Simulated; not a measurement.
**Single-point calculation, with input and output: BeCd3**

BeCd3 (Pm-3n, 8 atoms in the cell), computed with DFT PBE, scalar-relativistic, plane waves, PAW, no spin polarisation.

The structure was made by swapping elements on the sites of another compound; it need not be a known phase. It belongs to a series of runs on one base structure; here: A15 type (Pm-3n, No. 223).

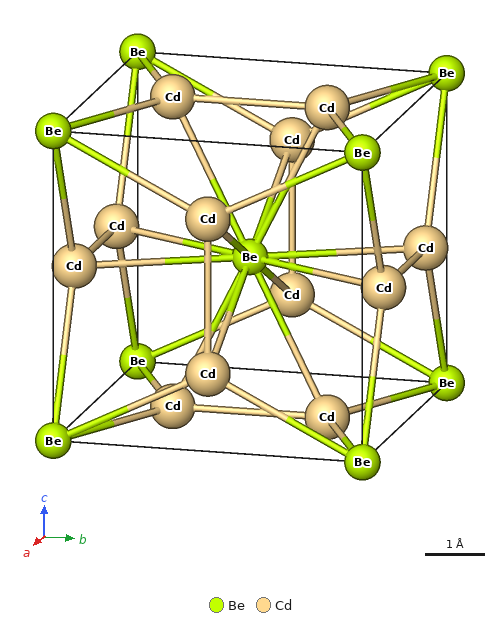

The input geometry (ball-and-stick view of the cell of the calculation, seen slightly off an axis).

### Summary

- outcome: converged
- space group (tolerance 0.01 Å): Pm-3n (223)
- electrons treated: 124
- free energy: −49709.1209 eV
- Fermi energy: 12.237 eV
- gap on the k-point mesh: none (metallic)
- pressure: −2.20 GPa
- largest force (length of the vector): under 0.001 eV/Å
- hardware: 1 thread of Intel Xeon (Granite Rapids), 192 GiB of memory available, shared host
- wall time: 2.9 s
- peak memory: 0.46 GiB

### Input file
```yaml
crystal:
  lattice:
    - [5.4745536973, 0.0, 0.0]
    - [0.0, 5.4745536973, 0.0]
    - [0.0, 0.0, 5.4745536973]
  atoms:
    - { symbol: Be, position: [0.0, 0.0, 0.0] }
    - { symbol: Be, position: [0.5, 0.5, 0.5] }
    - { symbol: Cd, position: [0.0, 0.5, 0.25] }
    - { symbol: Cd, position: [0.0, 0.5, 0.75] }
    - { symbol: Cd, position: [0.25, 0.0, 0.5] }
    - { symbol: Cd, position: [0.75, 0.0, 0.5] }
    - { symbol: Cd, position: [0.5, 0.75, 0.0] }
    - { symbol: Cd, position: [0.5, 0.25, 0.0] }
basis:
  ecutwfc: 420
kpoints:
  mp_grid: { grid: [4, 4, 4] }
hamiltonian:
  xc: pbe
scf:
  occupations: { method: gaussian, width: 0.1 }
  lower_state_search: "off"
output:
  forces: true
  stress: true
  eigenvalues: true
```

Run as:
```bash
dft run input.yaml --threads 1 --pin off --max-ram 2560MiB --backend cpu --events-out ev --progress --plain --runs-dir out
```

### The program's output
```
Engine: dft, x86_64-unknown-linux-gnu
Pseudopotentials: kind: paw
Pseudopotential: Be, paw, valence charge 2, recommended cutoff 420 eV (normal), Be.paw
Pseudopotential: Cd, paw, valence charge 20, recommended cutoff 420 eV (normal), Cd.paw
Functional definition: PBE
  parameter kappa = 0.804
  parameter beta = 0.06672455060314922
  exchange = pbe_x(kappa = kappa, mu = beta*pi^2/3)
  correlation = pbe_c(beta = beta)
Crystal: 8 atoms, lattice volume = 164.076 Å³
Basis set: ecut = 420 eV, 3191 PW (Γ), exchange–correlation on 80×80×80 points (8 copies of the dense FFT grid, shifted against one another)
Bands: 75, of which v1, the nominal top of the filled ones, is band 62 counted from 1 (61 counted from 0)
Symmetry: 48 space group operations
Space group: Pm-3n (ITA 223), of the structure as read, at distance tolerance 5.5e-5 Å
k-points: 10 of 64
Non-local potential: Be, projectors of the file, l = 0: 2, l = 1: 2, l = 2: 1
Non-local potential: Cd, projectors of the file, l = 0: 3, l = 1: 2, l = 2: 2, l = 3: 1
PAW form: soft (Blöchl's): semilocal exchange-correlation on the pseudo side does not see the compensation charge
PAW one-centre angular grid: Be, 110 points (default); XC on 64 Gauss nodes
PAW one-centre angular grid: Cd, 590 points (default); XC on 64 Gauss nodes
Initial density: superposition of atomic densities (neutral atoms: chi_scale 0, normalization atom), corrected by the library's trained network
Initial wavefunctions: pseudopotential atomic-orbital guess
Functional: x = pbe(κ = 0.804, μ = 0.2195149727645171), c = pbe(β = 0.06672455060314922)
SCF iter   1: F=—  HF=-49709.121375 eV  |F-HF|=—  |Δ(HF+E_count)|=         —  Δρ=1.62e-3  dr2=6.77e-3  ethr=1.77e-3  ⟨swp⟩=6.3  Hψ=2657  notcnv=0  defer=1
preconditioner: auto → Resta (q_TF=auto, 2.604 Å⁻¹)  ε∞=5.9  [insulator: Δε(μ)=0.116 eV  Ē_g=11.446 eV  σ=0.100 eV  W_gap=0.59  n_scr=56 (ndim 8)  ℏωp=25.3 eV  f_vac=0.000  D(μ)=3.68/eV (n_scr^D=26)  ε∞_Penn≈5.9]
SCF iter   2: F=—  HF=-49709.121629 eV  |F-HF|=—  |Δ(HF+E_count)|=   2.54e-4  Δρ=1.15e-3  dr2=3.64e-3  ethr=5.46e-6  ⟨swp⟩=2.4  Hψ=1188  notcnv=0  defer=2
SCF iter   3: F=—  HF=-49709.120937 eV  |F-HF|=—  |Δ(HF+E_count)|=   6.92e-4  Δρ=3.64e-4  dr2=3.94e-4  ethr=2.94e-6  ⟨swp⟩=2.1  Hψ=883  notcnv=0
automatic band count: iteration 3 solves 74 bands in place of 75: the levels show a gap, and the empty bands left out lie too high to hold charge; the band table lists the bands solved (type scf.n_extra_bands for more)
SCF iter   4: F=—  HF=-49709.120851 eV  |F-HF|=—  |Δ(HF+E_count)|=   8.61e-5  Δρ=1.80e-4  dr2=1.33e-4  ethr=3.18e-7  ⟨swp⟩=2.7  Hψ=1101  notcnv=0
SCF iter   5: F=—  HF=-49709.120830 eV  |F-HF|=—  |Δ(HF+E_count)|=   2.09e-5  Δρ=7.86e-5  dr2=2.05e-5  ethr=1.07e-7  ⟨swp⟩=2.0  Hψ=757  notcnv=0
SCF iter   6: F=—  HF=-49709.120886 eV  |F-HF|=—  |Δ(HF+E_count)|=   5.58e-5  Δρ=8.77e-6  dr2=1.25e-7  ethr=1.66e-8  ⟨swp⟩=2.0  Hψ=998  notcnv=0
SCF iter   7: F=-49709.120886 eV  HF=-49709.120886 eV  |F-HF|=1.89e-10  |Δ(HF+E_count)|=   3.05e-8  Δρ=1.31e-6  dr2=3.76e-9  ethr=8.06e-11  ⟨swp⟩=7.2  Hψ=2672  notcnv=0
SCF 1 converged in 7 iterations: F = -49709.120886 eV  dr2 = 3.76e-9
  greatest PAW one-centre occupation: 1.000 electrons in one spin orbital (limit 2), on the Cd atom at site 7 (counted from 0), in its partial waves of l = 0
```

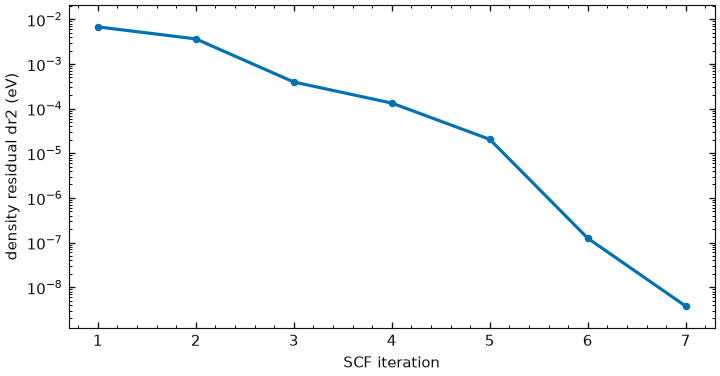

Convergence of the self-consistent field: density residual dr2 against the SCF iteration. The residual falls at every step.

```
SCF converged after 7 iterations
Free energy (F): -49709.120886 eV
Harris-Foulkes:  -49709.120886 eV  (|F-HF|=1.89e-10)
Internal energy: -49709.101864 eV  (E = F + TS)
E sigma→0 (E₀):  -49709.111375 eV
Entropy (-TS):   -0.019022 eV (-2.378 meV/atom)
Fermi energy:    12.236817 eV
--- Per-component energies (eV) ---
  E_band       = -2630.821236
  E_kinetic    = 3056.478954
  E_local      = -20342.638307  (includes V_loc(G=0)·N_el)
  E_nonlocal   = 201.119085
  E_hartree    = 9526.507193
  E_xc         = -1096.705693
  E_vxc        = -1367.394496  (∫ρ·V_xc dr)
  E_paw        = -24610.531673  (= ΣΔE_a)
  E_vpaw       = -3231.397762  (= ΣTr[D̂ρ^β])
  E_aug_tail   = 0.000078  (compensation charges beyond the density's cutoff)
  E_ewald      = -16443.331501
  E_smearing   = -0.019022  (= −TS)
  E_closure    = -0.000000  (closes the sum)
  Σ components = -49709.120886   (vs F -49709.120886, Δ=0.00e0)
--- Forces (eV/Å), atoms counted from 1 ---
  atom   1  Be     0.00000000     0.00000000     0.00000000
  atom   2  Be     0.00000000     0.00000000     0.00000000
  atom   3  Cd    -0.00000000     0.00000000    -0.00000000
  atom   4  Cd    -0.00000000     0.00000000     0.00000000
  atom   5  Cd     0.00000000     0.00000000     0.00000000
  atom   6  Cd     0.00000000    -0.00000000     0.00000000
  atom   7  Cd    -0.00000000     0.00000000     0.00000000
  atom   8  Cd     0.00000000     0.00000000     0.00000000
  max |Σ_I F_I| component: 2.31e-17 eV/Å
--- Stress (GPa, compression-positive) ---
       -2.195499       0.000000       0.000000
        0.000000      -2.195499       0.000000
        0.000000       0.000000      -2.195499
  P = ⅓ Tr σ = -2.1955 GPa (-21.955 kbar)
--- Band table (eV; the first three rows and the last of 10) ---
  k-point 0: bands = ["-90.9013", "-90.9004", "-90.9004", "-90.8932", "-90.8932", "-90.8932", "-52.0233", "-52.0233", "-52.0195", "-51.9443", "-51.9443", "-51.9443", "-51.9354", "-51.9354", "-51.9354", "-51.9325", "-51.9325", "-51.9325", "-51.9300", "-51.9300", "-51.9300", "-51.9204", "-51.9204", "-51.9204", "2.0966", "2.1103", "2.1103", "2.4711", "2.4711", "2.4711", "2.8103", "2.8103", "2.8103", "2.9019", "2.9585", "3.1357", "3.1357", "3.1357", "3.1585", "3.1585", "3.4500", "3.4500", "3.4500", "3.5988", "3.5988", "3.6022", "3.7247", "3.7247", "3.7247", "3.7325", "3.7325", "3.7325", "3.9215", "3.9215", "3.9215", "9.0161", "9.0161", "9.2609", "9.2609", "9.2609", "9.7450", "13.6019", "13.6019", "13.6019", "13.7007", "13.7007", "14.0913", "15.3370", "15.3370", "15.3370", "15.4423", "15.4423", "15.4423", "17.9036"]
  k-point 1: bands = ["-90.9010", "-90.9005", "-90.8995", "-90.8943", "-90.8932", "-90.8932", "-52.0230", "-52.0214", "-52.0070", "-51.9438", "-51.9438", "-51.9429", "-51.9371", "-51.9357", "-51.9357", "-51.9349", "-51.9322", "-51.9322", "-51.9321", "-51.9305", "-51.9305", "-51.9304", "-51.9204", "-51.9204", "2.1022", "2.1094", "2.3765", "2.4663", "2.5343", "2.5343", "2.6963", "2.8774", "2.8774", "2.9500", "3.0723", "3.0968", "3.0968", "3.1256", "3.1730", "3.2014", "3.4180", "3.4412", "3.4412", "3.5407", "3.5487", "3.5487", "3.5569", "3.6707", "3.7204", "3.7204", "3.7500", "3.7610", "3.9314", "4.0023", "4.0023", "6.7654", "9.2975", "9.6120", "9.6120", "9.7472", "11.9013", "11.9177", "12.3407", "12.3863", "12.3863", "14.2114", "14.8889", "14.8889", "15.6988", "15.9879", "16.4695", "16.9767", "16.9767", "17.9032"]
  k-point 2: bands = ["-90.9007", "-90.9007", "-90.8969", "-90.8969", "-90.8932", "-90.8932", "-52.0221", "-52.0221", "-51.9714", "-51.9714", "-51.9433", "-51.9433", "-51.9397", "-51.9397", "-51.9356", "-51.9356", "-51.9327", "-51.9327", "-51.9312", "-51.9312", "-51.9306", "-51.9306", "-51.9204", "-51.9204", "2.1055", "2.1055", "2.5362", "2.5362", "2.6003", "2.6003", "2.9973", "2.9973", "3.0030", "3.0030", "3.0567", "3.0567", "3.0902", "3.0902", "3.2113", "3.2113", "3.2777", "3.2777", "3.3056", "3.3056", "3.4645", "3.4645", "3.5081", "3.5081", "3.7140", "3.7140", "3.7731", "3.7731", "4.0534", "4.0534", "4.9779", "4.9779", "10.0330", "10.0330", "10.3394", "10.3394", "10.7997", "10.7997", "11.1062", "11.1062", "15.0103", "15.0103", "15.4607", "15.4607", "15.8343", "15.8343", "15.8559", "15.8559", "16.7125", "16.7125"]
  k-point 9: bands = ["-90.8969", "-90.8969", "-90.8969", "-90.8969", "-90.8969", "-90.8969", "-51.9716", "-51.9716", "-51.9716", "-51.9716", "-51.9716", "-51.9716", "-51.9405", "-51.9405", "-51.9354", "-51.9354", "-51.9354", "-51.9354", "-51.9354", "-51.9354", "-51.9330", "-51.9330", "-51.9330", "-51.9330", "2.9177", "2.9177", "2.9177", "2.9177", "2.9177", "2.9177", "3.0060", "3.0060", "3.0060", "3.0060", "3.0060", "3.0060", "3.1391", "3.1391", "3.1432", "3.1432", "3.1432", "3.1432", "3.2612", "3.2612", "3.2612", "3.2612", "3.2612", "3.2612", "3.4938", "3.4938", "3.4938", "3.4938", "3.4938", "3.4938", "7.6443", "7.6443", "7.6443", "7.6443", "7.6443", "7.6443", "8.3622", "8.3622", "16.6405", "16.6405", "16.6405", "16.6405", "16.6405", "16.6405", "18.0561", "18.0561", "18.5723", "18.5723", "18.5723", "18.5723"]
```

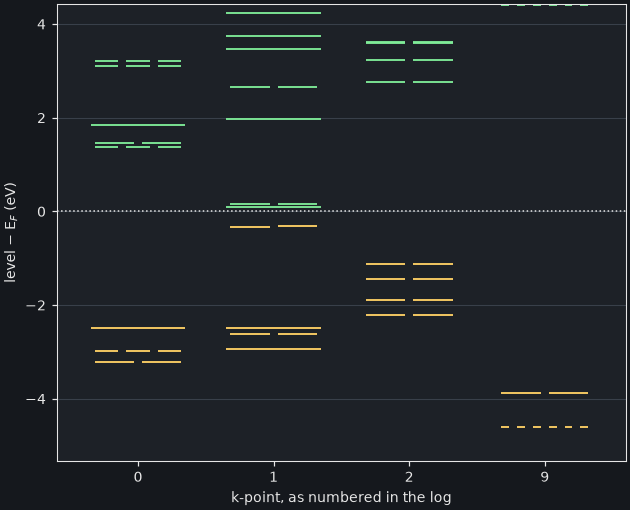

Kohn–Sham levels near the Fermi level (dotted) at the few k-points that the log prints; levels within 0.02 eV of each other stand side by side. The system is metallic on the full mesh.
